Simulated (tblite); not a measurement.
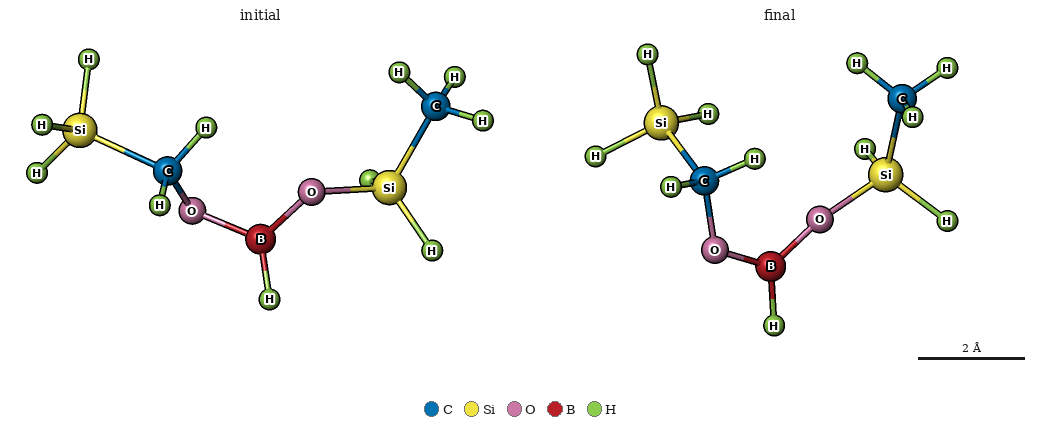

The structure of C₂H₁₁BO₂Si₂ before (left) and after (right) a relaxation, at one scale.

The picture is a ball-and-stick view, seen face on.

These are results of GFN2-xTB geometry optimisation, gas phase (tblite), not measurements. 

Question: Describe what moved and what it gained.

Answer: Over 178 geometry steps the energy falls by 160.7 kJ/mol. The largest move after the best rigid fit is that of an H atom, 2.31 Å. By element the largest moves are H 2.31 Å, O 1.46 Å, Si 1.20 Å, C 1.05 Å, B 0.56 Å. Some distances before and after: B–O 1.466 → 1.337 Å, O–Si 1.716 → 1.605 Å, B–O 1.445 → 1.335 Å, C–Si 1.841 → 1.900 Å. Among the angles between lasting bonds that change: Si–O–B 113.6° → 169.7°, B–O–C 106.3° → 122.1°, O–B–H 122.5° → 115.8°. Among other motions, groups turn about C–O by about 95°, B–O by about 60°, C–Si by about 50°.

Timing: the GFN2-xTB geometry optimisation behind this (18 atoms in its input) took 2.4 s of wall time on one thread of Arm Neoverse N1, with a peak memory of 0.18 GiB. The host was shared, so the time is rough.
